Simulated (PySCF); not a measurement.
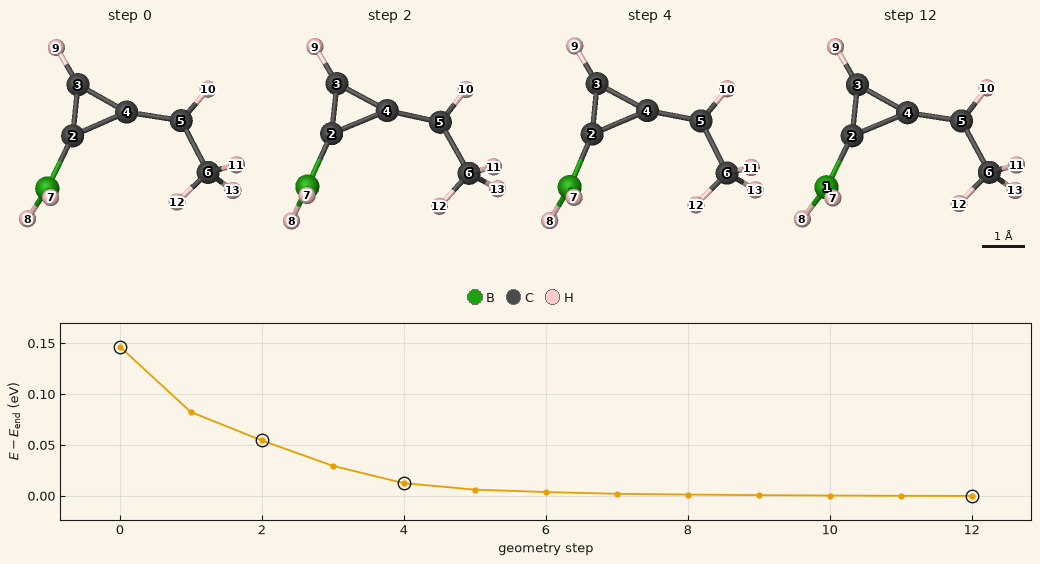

Frames of a relaxation of C5H7B, marked on the history of the run. A ball-and-stick model, seen at a tilt.

The start comes from GFN2-xTB. Its atoms were then displaced at random by about 0.01 Å.

Theory: PBE0-D3(BJ)/def2-SVP geometry optimisation, gas phase in PySCF. 

What happens along the run?

After 12 geometry steps the energy has fallen by 0.147 eV. The largest move after the best rigid fit is that of H8, 0.13 Å. Largest moves by element: H 0.13 Å, C 0.05 Å, B 0.04 Å. Near-neighbour distances that change, for instance: B1–H8 1.149 → 1.207 Å, B1–H7 1.163 → 1.208 Å, C3–C4 1.369 → 1.406 Å, C2–C4 1.472 → 1.490 Å. Among the angles between lasting bonds that change: H7–B1–H8 122.8° → 120.1°, C4–C5–H10 119.5° → 117.2°, H11–C6–H12 109.2° → 107.2°. Cost: 64 s on 1 thread of Arm Neoverse V1, with other jobs on the host. From step 0 to 2: H12 moves most (0.18 Å), energy −0.092 eV. From step 2 to 4: H7 moves most (0.17 Å), energy −0.042 eV. From step 4 to 12: H8 moves most (0.18 Å), energy −0.013 eV.

```
step  E − E(0), eV
   0        0.0000
   1       -0.0642
   2       -0.0922
   3       -0.1172
   4       -0.1342
   5       -0.1406
   6       -0.1429
   7       -0.1447
   8       -0.1454
   9       -0.1460
  10       -0.1463
  11       -0.1466
  12       -0.1468
```
